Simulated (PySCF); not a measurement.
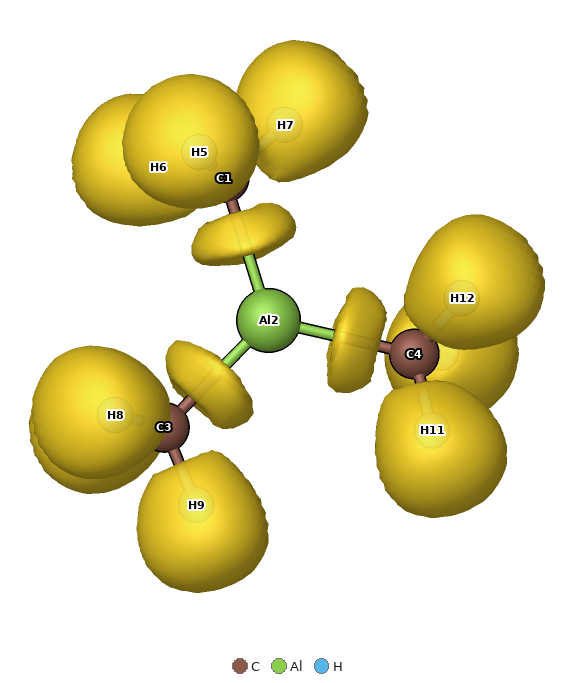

Figure. C$_{3}$H$_{9}$Al (trimethylaluminum). Isosurface of the electron localisation function at 0.8 (yellow), seen at an oblique angle. Core shells and regions of very low density are left out.

Geometry: PBE0-D3(BJ)/ma-def2-SVP.

Level of theory: DFT single point, gas phase, functional wB97X (PySCF).

```xyz
13

C    -1.3762    1.3672    0.2146
Al    0.0041   -0.0222    0.0753
C     1.8874    0.5052    0.2460
C    -0.5104   -1.8934   -0.2179
H    -1.3991    1.9757   -0.7082
H    -1.1743    2.0736    1.0380
H    -2.3914    0.9626    0.3559
H     2.1512    1.2848   -0.4905
H     2.5942   -0.3296    0.1148
H     2.0818    0.9514    1.2378
H     0.3063   -2.5115   -0.6247
H    -1.3794   -1.9875   -0.8909
H    -0.8134   -2.3566    0.7394
```

What do the ELF domains correspond to?

Answer. The surface consists of three regions between bonded Al–C atoms (shared pairs) and nine regions around hydrogen nuclei.

Values along some short contacts:
C–Al (1.96 Å): the ELF peaks at about 0.95 between the atoms, as expected for a polar covalent bond. C–H (1.10 Å): the ELF climbs to about 1 towards the hydrogen, as it does in any bond to H; an ordinary covalent bond to hydrogen.

Timing: the PySCF run behind this (13 atoms in its input) took 6.9 s on one thread of Arm Neoverse V1, with a peak memory of 0.61 GiB. The host was shared with other jobs.
